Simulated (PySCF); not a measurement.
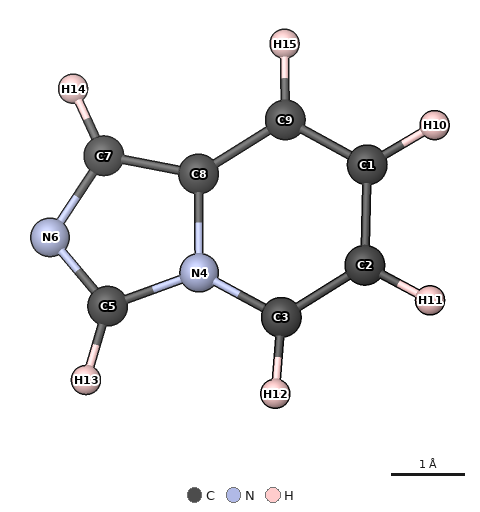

Starting structure of C$_{7}$H$_{6}$N$_{2}$. The picture is a ball-and-stick view, seen at a tilt.

The start comes from GFN2-xTB.

Method: PBE0-D3(BJ)/def2-SVP geometry optimisation, gas phase in PySCF.

```xyz
15

C     1.9119    0.5373    0.0240
C     1.7536   -0.8709   -0.0639
C     0.5173   -1.4243   -0.0926
N    -0.5805   -0.6203   -0.0369
C    -1.9051   -0.8940   -0.0478
N    -2.6293    0.1976    0.0223
C    -1.7728    1.2317    0.0819
C    -0.4666    0.7711    0.0479
C     0.8182    1.3460    0.0792
H     2.9075    0.9513    0.0465
H     2.6247   -1.5043   -0.1082
H     0.3375   -2.4867   -0.1586
H    -2.3013   -1.8878   -0.1063
H    -2.1219    2.2423    0.1446
H     0.9023    2.4192    0.1460
```

### Predict the outcome.

The atom that moves furthest after the best rigid fit is H13 (0.038 Å). By element the largest moves are H 0.038 Å, N 0.019 Å, C 0.017 Å. Among the contacts that change: C5–H13 1.071 → 1.090 Å, N4–C5 1.353 → 1.366 Å, C1–H10 1.078 → 1.092 Å, C3–N4 1.362 → 1.374 Å. The energy falls by 0.049 eV in 5 geometry steps. The largest force component goes from 0.7 to 0.017 eV/Å. The run took about 60 core-seconds on a shared host.

Final geometry:

```xyz
15

C     1.9227    0.5410    0.0237
C     1.7616   -0.8769   -0.0637
C     0.5191   -1.4292   -0.0927
N    -0.5843   -0.6128   -0.0371
C    -1.9197   -0.9001   -0.0488
N    -2.6472    0.1925    0.0228
C    -1.7892    1.2371    0.0832
C    -0.4745    0.7834    0.0491
C     0.8229    1.3529    0.0787
H     2.9269    0.9682    0.0463
H     2.6327   -1.5321   -0.1079
H     0.3269   -2.5010   -0.1584
H    -2.2897   -1.9231   -0.1112
H    -2.1295    2.2697    0.1485
H     0.9168    2.4384    0.1457
```
